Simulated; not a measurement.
# Li3Y2Rh: a trial structure relaxed, part 2 of 3

Aim: relax Li3Y2Rh from this start, ScCo3B2 type (P6/mmm, No. 191), and see where it ends.

DFT PBE, scalar-relativistic, plane waves, PAW.

### 3 Coarse relaxation (candidate A)

input.yaml, as its differences from that of step 2:

```diff
@@ -15,3 +15,3 @@
 kpoints:
-  mp_grid: { grid: [6, 6, 6] }
+  mp_grid: { grid: [3, 3, 6] }
 hamiltonian:
@@ -25 +25,6 @@
   eigenvalues: true
+relax:
+  adjacent_minimum: "off"
+  f_tol: 0.04
+  max_steps: 70
+  cell: { stress_tol: 0.4 }
```

On the command line:

```bash
dft run input.yaml --threads 1 --pin off --max-ram 2560MiB --backend cpu --events-out ev --progress --plain --runs-dir out
```

What it wrote:

```text
Warning: RAYON_NUM_THREADS=1 ignored (pool sized by the plan → 1); use --threads N
Engine: dft, aarch64-unknown-linux-gnu
Pseudopotentials: kind: paw
Pseudopotential: Li, paw, valence charge 3, recommended cutoff 420 eV (normal), Li.paw
Pseudopotential: Y, paw, valence charge 11, recommended cutoff 420 eV (normal), Y.paw
Pseudopotential: Rh, paw, valence charge 17, recommended cutoff 420 eV (normal), Rh.paw
Functional definition: PBE
  parameter kappa = 0.804
  parameter beta = 0.06672455060314922
  exchange = pbe_x(kappa = kappa, mu = beta*pi^2/3)
  correlation = pbe_c(beta = beta)
Crystal: 6 atoms, lattice volume = 100.804 Å³
Basis set: ecut = 420 eV, 1979 PW (Γ), exchange–correlation on 80×80×48 points (8 copies of the dense FFT grid, shifted against one another)
Bands: 30, of which v1, the nominal top of the filled ones, is band 24 counted from 1 (23 counted from 0)
Symmetry: 24 space group operations
Space group: P6/mmm (ITA 191), of the structure as read, at distance tolerance 4.7e-5 Å
k-points: 12 of 54
Non-local potential: Li, projectors of the file, l = 0: 3, l = 1: 2, l = 2: 1
Non-local potential: Y, projectors of the file, l = 0: 3, l = 1: 2, l = 2: 2, l = 3: 1
Non-local potential: Rh, projectors of the file, l = 0: 3, l = 1: 2, l = 2: 2, l = 3: 1
PAW form: soft (Blöchl's): semilocal exchange-correlation on the pseudo side does not see the compensation charge
PAW one-centre angular grid: Li, 110 points (default); XC on 64 Gauss nodes
PAW one-centre angular grid: Y, 590 points (default); XC on 64 Gauss nodes
PAW one-centre angular grid: Rh, 590 points (default); XC on 64 Gauss nodes
Initial density: superposition of atomic densities (neutral atoms: chi_scale 0, normalization atom), corrected by the library's trained network
Initial wavefunctions: pseudopotential atomic-orbital guess
Functional: x = pbe(κ = 0.804, μ = 0.2195149727645171), c = pbe(β = 0.06672455060314922)
SCF iter   1: F=—  HF=-14706.136237 eV  |F-HF|=—  |Δ(HF+E_count)|=         —  Δρ=1.19e-2  dr2=2.77e-1  ethr=1.77e-3  ⟨swp⟩=5.5  Hψ=1373  notcnv=0
preconditioner: auto → Kerker (q_TF=auto, 2.411 Å⁻¹)  [metal: Δε(μ)=0.018 eV  Ē_g=2.599 eV  σ=0.100 eV  W_gap=0.10  n_scr=26 (ndim 8)  ℏωp=15.7 eV  f_vac=0.000  D(μ)=5.01/eV (n_scr^D=44)]
SCF iter   2: F=—  HF=-14706.083847 eV  |F-HF|=—  |Δ(HF+E_count)|=   5.24e-2  Δρ=7.15e-3  dr2=1.26e-1  ethr=5.77e-4  ⟨swp⟩=1.0  Hψ=456  notcnv=0
SCF iter   3: F=—  HF=-14706.051192 eV  |F-HF|=—  |Δ(HF+E_count)|=   3.27e-2  Δρ=1.80e-3  dr2=3.38e-3  ethr=2.63e-4  ⟨swp⟩=2.2  Hψ=493  notcnv=0
SCF iter   4: F=—  HF=-14706.050697 eV  |F-HF|=—  |Δ(HF+E_count)|=   4.95e-4  Δρ=6.52e-4  dr2=9.12e-4  ethr=7.04e-6  ⟨swp⟩=2.4  Hψ=561  notcnv=0  defer=1
SCF iter   5: F=—  HF=-14706.050577 eV  |F-HF|=—  |Δ(HF+E_count)|=   1.20e-4  Δρ=1.56e-4  dr2=2.91e-5  ethr=1.90e-6  ⟨swp⟩=1.9  Hψ=381  notcnv=0  defer=1
SCF iter   6: F=—  HF=-14706.050581 eV  |F-HF|=—  |Δ(HF+E_count)|=   3.92e-6  Δρ=6.93e-5  dr2=7.45e-6  ethr=6.05e-8  ⟨swp⟩=2.0  Hψ=444  notcnv=0  defer=3
SCF iter   7: F=—  HF=-14706.050580 eV  |F-HF|=—  |Δ(HF+E_count)|=   1.13e-6  Δρ=1.35e-5  dr2=2.77e-7  ethr=1.55e-8  ⟨swp⟩=1.8  Hψ=375  notcnv=0  defer=3
SCF iter   8: F=-14706.050580 eV  HF=-14706.050580 eV  |F-HF|=5.10e-9  |Δ(HF+E_count)|=   4.86e-8  Δρ=3.33e-6  dr2=1.55e-8  ethr=2.08e-10  ⟨swp⟩=6.2  Hψ=1194  notcnv=0
SCF 1 converged in 8 iterations: F = -14706.050580 eV  dr2 = 1.55e-8
relax step   1: F+E_penalty+E_count = -14706.05057956 eV  Δ(F+E_penalty+E_count) = +0.000e0 eV  max|allowed force component| = 9.098e-17 eV/Å  Δτ_max = 0.0000 Å  P = +14.146 GPa  Ω = 100.804 Å³  (8 SCF iters, dr2 threshold 1.00e-7 eV, accepted)
Crystal: 6 atoms, lattice volume = 106.773 Å³
Basis set: ecut = 420 eV, 2101 PW (Γ), exchange–correlation on 80×80×48 points (8 copies of the dense FFT grid, shifted against one another)
Initial density: handed on by an earlier stage of this run
Initial wavefunctions: those handed on with the density
SCF iter   1: F=—  HF=-14707.178603 eV  |F-HF|=—  |Δ(HF+E_count)|=         —  Δρ=2.95e-2  dr2=2.48e0  ethr=3.10e-3  ⟨swp⟩=5.5  Hψ=1305  notcnv=0
preconditioner: auto → Kerker (q_TF=auto, 2.388 Å⁻¹)  [metal: Δε(μ)=0.046 eV  Ē_g=2.666 eV  σ=0.100 eV  W_gap=0.25  n_scr=26 (ndim 8)  ℏωp=15.2 eV  f_vac=0.000  D(μ)=8.74/eV (n_scr^D=112)]
SCF iter   2: F=—  HF=-14707.025171 eV  |F-HF|=—  |Δ(HF+E_count)|=   1.53e-1  Δρ=1.00e-2  dr2=3.63e-1  ethr=3.10e-3  ⟨swp⟩=1.0  Hψ=456  notcnv=0
SCF iter   3: F=—  HF=-14706.996258 eV  |F-HF|=—  |Δ(HF+E_count)|=   2.89e-2  Δρ=2.10e-3  dr2=6.52e-3  ethr=7.56e-4  ⟨swp⟩=1.0  Hψ=353  notcnv=0
SCF iter   4: F=—  HF=-14706.995192 eV  |F-HF|=—  |Δ(HF+E_count)|=   1.07e-3  Δρ=6.74e-4  dr2=1.43e-3  ethr=1.36e-5  ⟨swp⟩=2.0  Hψ=593  notcnv=0
SCF iter   5: F=—  HF=-14706.995112 eV  |F-HF|=—  |Δ(HF+E_count)|=   8.07e-5  Δρ=3.66e-4  dr2=3.37e-4  ethr=2.99e-6  ⟨swp⟩=2.0  Hψ=407  notcnv=0
SCF iter   6: F=—  HF=-14706.995048 eV  |F-HF|=—  |Δ(HF+E_count)|=   6.40e-5  Δρ=4.07e-5  dr2=2.91e-6  ethr=7.02e-7  ⟨swp⟩=1.1  Hψ=356  notcnv=0
SCF iter   7: F=-14706.995047 eV  HF=-14706.995048 eV  |F-HF|=1.40e-7  |Δ(HF+E_count)|=   2.23e-7  Δρ=1.42e-5  dr2=4.33e-7  ethr=1.25e-9  ⟨swp⟩=7.1  Hψ=1429  notcnv=0
SCF 2 converged in 7 iterations: F = -14706.995047 eV  dr2 = 4.33e-7
relax step   2: F+E_penalty+E_count = -14706.99504745 eV  Δ(F+E_penalty+E_count) = -9.445e-1 eV  max|allowed force component| = 4.009e-17 eV/Å  Δτ_max = 0.0000 Å  P = +10.859 GPa  Ω = 106.773 Å³  energy of the carried Pulay correction = -5.624e-4 eV  (7 SCF iters, dr2 threshold 6.00e-7 eV, accepted)
Crystal: 6 atoms, lattice volume = 112.004 Å³
Basis set: ecut = 420 eV, 2221 PW (Γ), exchange–correlation on 80×80×48 points (8 copies of the dense FFT grid, shifted against one another)
SCF iter   1: F=—  HF=-14707.913121 eV  |F-HF|=—  |Δ(HF+E_count)|=         —  Δρ=2.47e-2  dr2=1.84e0  ethr=3.10e-3  ⟨swp⟩=5.7  Hψ=1309  notcnv=0
preconditioner: auto → Kerker (q_TF=auto, 2.369 Å⁻¹)  [metal: Δε(μ)=0.025 eV  Ē_g=2.569 eV  σ=0.100 eV  W_gap=0.14  n_scr=26 (ndim 8)  ℏωp=14.9 eV  f_vac=0.000  D(μ)=8.62/eV (n_scr^D=106)]
SCF iter   2: F=—  HF=-14707.808632 eV  |F-HF|=—  |Δ(HF+E_count)|=   1.04e-1  Δρ=8.34e-3  dr2=2.69e-1  ethr=3.10e-3  ⟨swp⟩=1.0  Hψ=456  notcnv=0
SCF iter   3: F=—  HF=-14707.789013 eV  |F-HF|=—  |Δ(HF+E_count)|=   1.96e-2  Δρ=1.59e-3  dr2=5.23e-3  ethr=5.61e-4  ⟨swp⟩=1.1  Hψ=356  notcnv=0  defer=2
SCF iter   4: F=—  HF=-14707.788210 eV  |F-HF|=—  |Δ(HF+E_count)|=   8.03e-4  Δρ=4.53e-4  dr2=5.54e-4  ethr=1.09e-5  ⟨swp⟩=2.0  Hψ=517  notcnv=0  defer=2
SCF iter   5: F=—  HF=-14707.788084 eV  |F-HF|=—  |Δ(HF+E_count)|=   1.25e-4  Δρ=1.86e-4  dr2=7.56e-5  ethr=1.15e-6  ⟨swp⟩=1.6  Hψ=381  notcnv=0  defer=2
SCF iter   6: F=—  HF=-14707.788081 eV  |F-HF|=—  |Δ(HF+E_count)|=   3.63e-6  Δρ=5.28e-5  dr2=5.34e-6  ethr=1.58e-7  ⟨swp⟩=1.1  Hψ=360  notcnv=0  defer=2
SCF iter   7: F=-14707.788081 eV  HF=-14707.788081 eV  |F-HF|=1.34e-7  |Δ(HF+E_count)|=   7.63e-8  Δρ=1.07e-5  dr2=2.65e-7  ethr=1.25e-9  ⟨swp⟩=6.8  Hψ=1363  notcnv=0
SCF 3 converged in 7 iterations: F = -14707.788081 eV  dr2 = 2.65e-7
relax step   3: F+E_penalty+E_count = -14707.78808056 eV  Δ(F+E_penalty+E_count) = -7.930e-1 eV  max|allowed force component| = 2.313e-17 eV/Å  Δτ_max = 0.0000 Å  P = +8.193 GPa  Ω = 112.004 Å³  energy of the carried Pulay correction = -1.020e-3 eV  (7 SCF iters, dr2 threshold 6.00e-7 eV, accepted)
[... from here on, the SCF cycles and remarks between the steps are left out ...]
relax step   4: F+E_penalty+E_count = -14708.47561683 eV  Δ(F+E_penalty+E_count) = -6.875e-1 eV  max|allowed force component| = 4.472e-17 eV/Å  Δτ_max = 0.0000 Å  P = +6.067 GPa  Ω = 116.365 Å³  energy of the carried Pulay correction = -1.373e-3 eV  (7 SCF iters, dr2 threshold 6.00e-7 eV, accepted)
relax step   5: F+E_penalty+E_count = -14709.17412987 eV  Δ(F+E_penalty+E_count) = -6.985e-1 eV  max|allowed force component| = 3.624e-17 eV/Å  Δτ_max = 0.0000 Å  P = +5.323 GPa  Ω = 117.656 Å³  energy of the carried Pulay correction = -1.434e-3 eV  (7 SCF iters, dr2 threshold 6.00e-7 eV, accepted)
relax step   6: F+E_penalty+E_count = -14709.79107464 eV  Δ(F+E_penalty+E_count) = -6.169e-1 eV  max|allowed force component| = 4.009e-17 eV/Å  Δτ_max = 0.0000 Å  P = +4.231 GPa  Ω = 119.711 Å³  energy of the carried Pulay correction = -1.562e-3 eV  (7 SCF iters, dr2 threshold 6.00e-7 eV, accepted)
relax step   7: F+E_penalty+E_count = -14710.31498876 eV  Δ(F+E_penalty+E_count) = -5.239e-1 eV  max|allowed force component| = 3.469e-17 eV/Å  Δτ_max = 0.0000 Å  P = +2.762 GPa  Ω = 121.530 Å³  energy of the carried Pulay correction = -1.664e-3 eV  (7 SCF iters, dr2 threshold 6.00e-7 eV, accepted)
relax step   8: F+E_penalty+E_count = -14710.69860201 eV  Δ(F+E_penalty+E_count) = -3.836e-1 eV  max|allowed force component| = 3.547e-17 eV/Å  Δτ_max = 0.0000 Å  P = +1.633 GPa  Ω = 121.259 Å³  energy of the carried Pulay correction = -1.582e-3 eV  (7 SCF iters, dr2 threshold 6.00e-7 eV, accepted)
relax step   9: F+E_penalty+E_count = -14710.86235078 eV  Δ(F+E_penalty+E_count) = -1.637e-1 eV  max|allowed force component| = 4.009e-17 eV/Å  Δτ_max = 0.0000 Å  P = -0.618 GPa  Ω = 122.621 Å³  energy of the carried Pulay correction = -1.640e-3 eV  (7 SCF iters, dr2 threshold 6.00e-7 eV, accepted)
relax step  10: F+E_penalty+E_count = -14710.70692287 eV  Δ(F+E_penalty+E_count) = +1.554e-1 eV  max|allowed force component| = 7.710e-17 eV/Å  Δτ_max = 0.0000 Å  P = +4.960 GPa  Ω = 110.850 Å³  energy of the carried Pulay correction = -5.650e-4 eV  (8 SCF iters, dr2 threshold 6.00e-7 eV, rejected (line search))
relax step  11: F+E_penalty+E_count = -14710.87826461 eV  Δ(F+E_penalty+E_count) = -1.591e-2 eV  max|allowed force component| = 3.547e-17 eV/Å  Δτ_max = 0.0000 Å  P = -0.222 GPa  Ω = 120.807 Å³  energy of the carried Pulay correction = -1.473e-3 eV  (10 SCF iters, accepted)
relax step  12: F+E_penalty+E_count = -14711.53923603 eV  Δ(F+E_penalty+E_count) = -6.610e-1 eV  max|allowed force component| = 4.163e-17 eV/Å  Δτ_max = 0.0000 Å  P = +5.024 GPa  Ω = 120.807 Å³  stress off target by 1.41e1 GPa  SCF on the basis re-selected at this cell (its energy is not comparable with the rows above)  (8 SCF iters)
relax step  13: F+E_penalty+E_count = -14711.71606536 eV  Δ(F+E_penalty+E_count) = -1.768e-1 eV  max|allowed force component| = 3.238e-17 eV/Å  Δτ_max = 0.0000 Å  P = +4.404 GPa  Ω = 122.659 Å³  energy of the carried Pulay correction = -1.456e-4 eV  (6 SCF iters, dr2 threshold 6.00e-7 eV, accepted)
relax step  14: F+E_penalty+E_count = -14711.93512374 eV  Δ(F+E_penalty+E_count) = -2.191e-1 eV  max|allowed force component| = 1.234e-17 eV/Å  Δτ_max = 0.0000 Å  P = +3.406 GPa  Ω = 125.879 Å³  energy of the carried Pulay correction = -4.524e-4 eV  (6 SCF iters, dr2 threshold 6.00e-7 eV, accepted)
relax step  15: F+E_penalty+E_count = -14712.15658826 eV  Δ(F+E_penalty+E_count) = -2.215e-1 eV  max|allowed force component| = 3.547e-17 eV/Å  Δτ_max = 0.0000 Å  P = +2.377 GPa  Ω = 129.821 Å³  energy of the carried Pulay correction = -9.283e-4 eV  (7 SCF iters, dr2 threshold 6.00e-7 eV, accepted)
relax step  16: F+E_penalty+E_count = -14712.30439495 eV  Δ(F+E_penalty+E_count) = -1.478e-1 eV  max|allowed force component| = 4.009e-17 eV/Å  Δτ_max = 0.0000 Å  P = +1.474 GPa  Ω = 133.765 Å³  energy of the carried Pulay correction = -1.539e-3 eV  (7 SCF iters, dr2 threshold 6.00e-7 eV, accepted)
relax step  17: F+E_penalty+E_count = -14712.38995341 eV  Δ(F+E_penalty+E_count) = -8.556e-2 eV  max|allowed force component| = 4.009e-17 eV/Å  Δτ_max = 0.0000 Å  P = +0.645 GPa  Ω = 137.817 Å³  energy of the carried Pulay correction = -2.228e-3 eV  (7 SCF iters, dr2 threshold 6.00e-7 eV, accepted)
relax step  18: F+E_penalty+E_count = -14712.41464512 eV  Δ(F+E_penalty+E_count) = -2.469e-2 eV  max|allowed force component| = 9.175e-17 eV/Å  Δτ_max = 0.0000 Å  P = +0.006 GPa  Ω = 141.375 Å³  energy of the carried Pulay correction = -2.802e-3 eV  (7 SCF iters, dr2 threshold 6.00e-7 eV, accepted)
relax step  19: F+E_penalty+E_count = -14712.43472494 eV  Δ(F+E_penalty+E_count) = -2.008e-2 eV  max|allowed force component| = 9.946e-17 eV/Å  Δτ_max = 0.0000 Å  P = +0.242 GPa  Ω = 141.375 Å³  stress off target by 4.27e-1 GPa  SCF on the basis re-selected at this cell (its energy is not comparable with the rows above)  (6 SCF iters)
relax step  20: F+E_penalty+E_count = -14712.43603569 eV  Δ(F+E_penalty+E_count) = -1.311e-3 eV  max|allowed force component| = 4.549e-17 eV/Å  Δτ_max = 0.0000 Å  P = -0.003 GPa  Ω = 142.616 Å³  energy of the carried Pulay correction = -8.061e-5 eV  (6 SCF iters, dr2 threshold 4.56e-7 eV, accepted)
iter 1 solved again at ethr=3.78e-7 eV; its pass at ethr=3.10e-3 eV (dr2=1.82e-4 eV) is discarded
SCF iter   1: F=—  HF=-14712.436016 eV  |F-HF|=—  |Δ(HF+E_count)|=         —  Δρ=7.72e-5  dr2=2.12e-7  ethr=3.78e-7  ⟨swp⟩=3.0  Hψ=2292  notcnv=0
eigensolver tolerance schedule: the retry pair's looser diagonalisation over-reported the residual by 854.84 of it (diagonalisation noise at 0.12 of the residual, at the tolerance the schedule requests for it); recorded, not acted on — ethr = c·dr2/N_el stays at c = 1.0e-1
preconditioner: auto → Kerker (q_TF=auto, 2.275 Å⁻¹)  [metal: Δε(μ)=0.042 eV  Ē_g=2.658 eV  σ=0.100 eV  W_gap=0.23  n_scr=22 (ndim 8)  ℏωp=13.2 eV  f_vac=0.002  D(μ)=8.93/eV (n_scr^D=84)]
SCF iter   2: F=—  HF=-14712.436083 eV  |F-HF|=—  |Δ(HF+E_count)|=   6.64e-5  Δρ=3.90e-5  dr2=5.52e-8  ethr=4.42e-10  ⟨swp⟩=2.0  Hψ=645  notcnv=0
iter 3 did not close the SCF: its close was put off for the readings that it lacked (scf_convergence_deferred on its scf_iter line)
SCF iter   3: F=-14712.436111 eV  HF=-14712.436111 eV  |F-HF|=2.57e-8  |Δ(HF+E_count)|=   2.83e-5  Δρ=1.43e-6  dr2=2.29e-9  ethr=1.15e-10  ⟨swp⟩=2.0  Hψ=446  notcnv=0
iter 4 did not close the SCF: its close was put off for the readings that it lacked (scf_convergence_deferred on its scf_iter line)
SCF iter   4: F=-14712.436111 eV  HF=-14712.436111 eV  |F-HF|=5.44e-10  |Δ(HF+E_count)|=   2.61e-8  Δρ=4.03e-7  dr2=3.52e-10  ethr=4.76e-12  ⟨swp⟩=1.9  Hψ=383  notcnv=0
iter 5 did not close the SCF: its close was put off for the readings that it lacked (scf_convergence_deferred on its scf_iter line)
SCF iter   5: F=-14712.436111 eV  HF=-14712.436111 eV  |F-HF|=4.18e-11  |Δ(HF+E_count)|=  5.82e-10  Δρ=1.33e-7  dr2=3.27e-11  ethr=1.00e-12  ⟨swp⟩=2.0  Hψ=401  notcnv=0
SCF iter   6: F=-14712.436111 eV  HF=-14712.436111 eV  |F-HF|=0.00e0  |Δ(HF+E_count)|=  4.37e-11  Δρ=2.76e-8  dr2=1.05e-12  ethr=1.00e-12  ⟨swp⟩=1.6  Hψ=806  notcnv=0
SCF 21 converged in 6 iterations: F = -14712.436111 eV  dr2 = 1.05e-12
relax step  21: F+E_penalty+E_count = -14712.43611114 eV  Δ(F+E_penalty+E_count) = -7.545e-5 eV  max|allowed force component| = 5.011e-17 eV/Å  Δτ_max = 0.0000 Å  P = -0.004 GPa  Ω = 142.616 Å³  stress off target by 8.61e-2 GPa  SCF on the basis re-selected at this cell (its energy is not comparable with the rows above)  (6 SCF iters)
basis re-selected at this cell: Δ(F+E_penalty+E_count) = -7.545e-5 eV, ΔP = -0.001 GPa vs the last step (what re-selecting the basis moved, of the pressure what is left beyond the Pulay correction that the steps carried, after the strain that the cell walked since its last selection, with what the two solves' SCF thresholds leave and, on support functions, any second-order correction that the steps lacked; it is no measure of the basis error at this ecutwfc). This SCF's stress stands 8.61e-2 GPa from its target on what of the cell is left free (relax.cell.stress_tol is 4.00e-1 GPa) and its largest allowed force component is 5.01e-17 eV/Å (relax.f_tol is 4.00e-2 eV/Å): within both
SCF converged after 6 iterations
Free energy (F): -14712.436111 eV
Harris-Foulkes:  -14712.436111 eV  (|F-HF|=0.00e0)
Internal energy: -14712.391469 eV  (E = F + TS)
E sigma→0 (E₀):  -14712.413790 eV
Entropy (-TS):   -0.044642 eV (-7.440 meV/atom)
Fermi energy:    6.601406 eV
--- Per-component energies (eV) ---
  E_band       = -870.217926
  E_kinetic    = 1247.026463
  E_local      = -5274.452297  (includes V_loc(G=0)·N_el)
  E_nonlocal   = 359.178494
  E_hartree    = 1964.551245
  E_xc         = -597.045225
  E_vxc        = -713.144421  (∫ρ·V_xc dr)
  E_paw        = -9302.154693  (= ΣΔE_a)
  E_vpaw       = -417.929561  (= ΣTr[D̂ρ^β])
  E_aug_tail   = 0.000934  (compensation charges beyond the density's cutoff)
  E_ewald      = -3109.496390
  E_smearing   = -0.044642  (= −TS)
  E_closure    = 0.000000  (closes the sum)
  Σ components = -14712.436111   (vs F -14712.436111, Δ=0.00e0)
--- Forces (eV/Å), atoms counted from 1 ---
  atom   1  Li     0.00000000     0.00000000    -0.00000000
  atom   2  Li     0.00000000     0.00000000    -0.00000000
  atom   3  Li     0.00000000     0.00000000     0.00000000
  atom   4  Y      0.00000000     0.00000000    -0.00000000
  atom   5  Y      0.00000000    -0.00000000     0.00000000
  atom   6  Rh     0.00000000    -0.00000000     0.00000000
  max |Σ_I F_I| component: 3.70e-17 eV/Å
--- Stress (GPa, compression-positive) ---
       -0.049534      -0.000000       0.000000
        0.000000      -0.049534       0.000000
        0.000000       0.000000       0.086069
  P = ⅓ Tr σ = -0.0043 GPa (-0.043 kbar)
--- Band table (eV; the first three rows and the last of 12) ---
  k-point 0: bands = ["-71.2555", "-39.7423", "-39.7000", "-39.7000", "-39.2059", "-39.2059", "-39.0373", "-36.4356", "-36.2310", "-16.8242", "-16.8242", "-16.3776", "-16.1572", "-16.0530", "-16.0530", "2.1200", "4.3694", "4.7878", "4.7878", "5.0043", "5.0043", "6.3268", "6.5260", "6.5553", "6.6055", "6.6055", "6.9589", "6.9589", "8.0287", "8.0287"]
  k-point 1: bands = ["-71.2555", "-39.7423", "-39.7000", "-39.7000", "-39.2058", "-39.2058", "-39.0373", "-36.4356", "-36.2310", "-16.8243", "-16.8243", "-16.3776", "-16.1575", "-16.0529", "-16.0529", "2.1806", "4.3815", "4.7880", "4.7880", "4.9841", "4.9841", "5.8794", "6.6528", "6.6528", "6.7253", "6.7870", "6.9627", "6.9627", "8.0222", "8.0222"]
  k-point 2: bands = ["-71.2555", "-39.7423", "-39.7000", "-39.7000", "-39.2058", "-39.2058", "-39.0373", "-36.4356", "-36.2310", "-16.8243", "-16.8243", "-16.3776", "-16.1580", "-16.0529", "-16.0529", "2.3162", "4.4246", "4.7885", "4.7885", "4.9457", "4.9457", "5.3177", "6.7499", "6.7499", "6.9706", "6.9706", "6.9938", "7.1936", "8.0089", "8.0089"]
  k-point 11: bands = ["-71.2555", "-39.7212", "-39.7212", "-39.7001", "-39.2069", "-39.2069", "-39.0373", "-36.3329", "-36.3329", "-16.9293", "-16.4414", "-16.4414", "-16.2690", "-16.2690", "-15.9384", "3.8790", "3.8790", "4.0693", "4.5371", "4.5371", "5.2190", "5.6677", "6.0534", "6.0534", "6.5168", "6.5168", "7.5712", "8.1316", "8.1316", "8.9439"]
--- Relaxed structure (18 steps of the walk, 17 accepted, 3 SCFs on fresh bases) ---
  F+E_penalty+E_count = -14712.43611114 eV   max|allowed force component| = 5.011e-17 eV/Å   (the final SCF, on the basis selected at the relaxed cell)
  cell:  # Å, volume = 142.6163 Å³
    - [5.299163447020055, 1.3139481599282983e-33, 0.0]
    - [-2.6495817235100274, 4.58921016392528, 0.0]
    - [0.0, 0.0, 5.864403392125973]
  atoms:
    - { symbol: Li, position: [0.49999999999999994, 4.1018193500278447e-35, 0.5] }
    - { symbol: Li, position: [0.49999999999999994, 0.49999999999999994, 0.5] }
    - { symbol: Li, position: [0.0, 0.49999999999999994, 0.5] }
    - { symbol: Y, position: [0.33333333333333326, 0.6666666666666666, 0.0] }
    - { symbol: Y, position: [0.6666666666666666, 0.33333333333333326, 0.0] }
    - { symbol: Rh, position: [1.5787910039371956e-35, 8.572111595772062e-51, 0.0] }
```

It took 68 s on 1 thread of Arm Neoverse V1, shared host; peak memory 0.39 GiB.

Relaxation path:

| step | energy from step 1 (eV/cell) | largest force component (eV/Å) | pressure (GPa) | volume (Å³) |
| --- | --- | --- | --- | --- |
| 1 | 0.0000 | 0.0000 | 14.15 | 100.80 |
| 2 | -0.9445 | 0.0000 | 10.86 | 106.77 |
| 3 | -1.7375 | 0.0000 | 8.19 | 112.00 |
| 4 | -2.4250 | 0.0000 | 6.07 | 116.37 |
| 5 | -3.1236 | 0.0000 | 5.32 | 117.66 |
| 6 | -3.7405 | 0.0000 | 4.23 | 119.71 |
| 7 | -4.2644 | 0.0000 | 2.76 | 121.53 |
| 8 | -4.6480 | 0.0000 | 1.63 | 121.26 |
| 9 | -4.8118 | 0.0000 | -0.62 | 122.62 |
| 10 | -4.6563 | 0.0000 | 4.96 | 110.85 |
| 11 | -4.8277 | 0.0000 | -0.22 | 120.81 |
| 12 | -5.4887 | 0.0000 | 5.02 | 120.81 |
| 13 | -5.6655 | 0.0000 | 4.40 | 122.66 |
| 14 | -5.8845 | 0.0000 | 3.41 | 125.88 |
| 15 | -6.1060 | 0.0000 | 2.38 | 129.82 |
| 16 | -6.2538 | 0.0000 | 1.47 | 133.77 |
| 17 | -6.3394 | 0.0000 | 0.65 | 137.82 |
| 18 | -6.3641 | 0.0000 | 0.01 | 141.37 |
| 19 | -6.3841 | 0.0000 | 0.24 | 141.37 |
| 20 | -6.3855 | 0.0000 | 0.00 | 142.62 |
| 21 | -6.3855 | 0.0000 | 0.00 | 142.62 |

Step 1 is the start. Steps 12, 19, 21 each repeat the geometry before them on a plane-wave basis chosen anew, so the energy can jump there without any move. Step 10 was tried and not accepted.

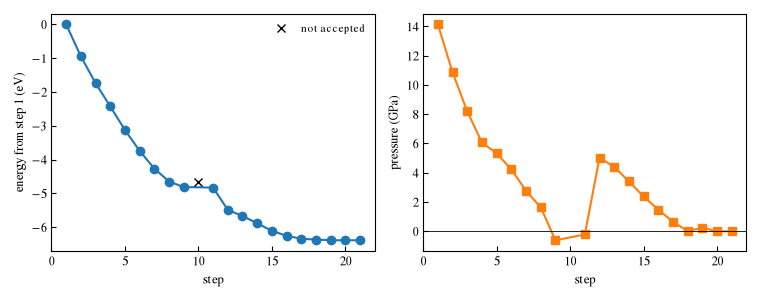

Energy and pressure along the relaxation.

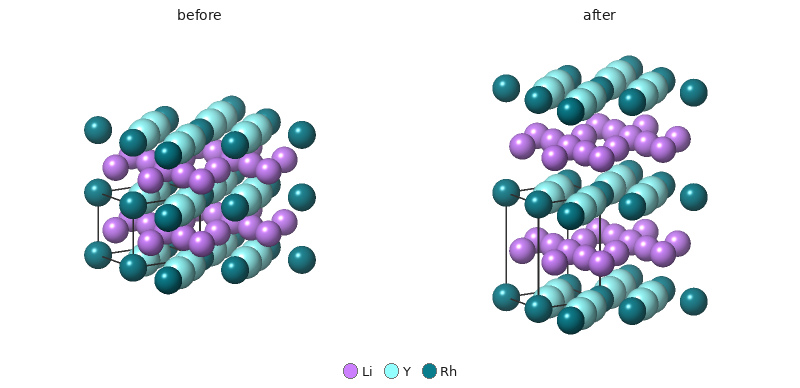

The structure before (left) and after (right) the relaxation, drawn at the same scale.

|  | before | after | change |
| --- | --- | --- | --- |
| a (Å) | 5.761 | 5.299 | -8.0 % |
| b (Å) | 5.761 | 5.299 | -8.0 % |
| c (Å) | 3.508 | 5.864 | +67.2 % |
| volume (Å³/atom) | 16.80 | 23.77 | +41.5 % |
| shortest distance (Å) | 2.417 | 2.650 | +9.6 % |
| space group (0.01 Å) | P6/mmm | P6/mmm | same |

The run keeps the 24 symmetry operations of the start, so it could not have lowered the symmetry.

(Continued in part 3 of 3.)
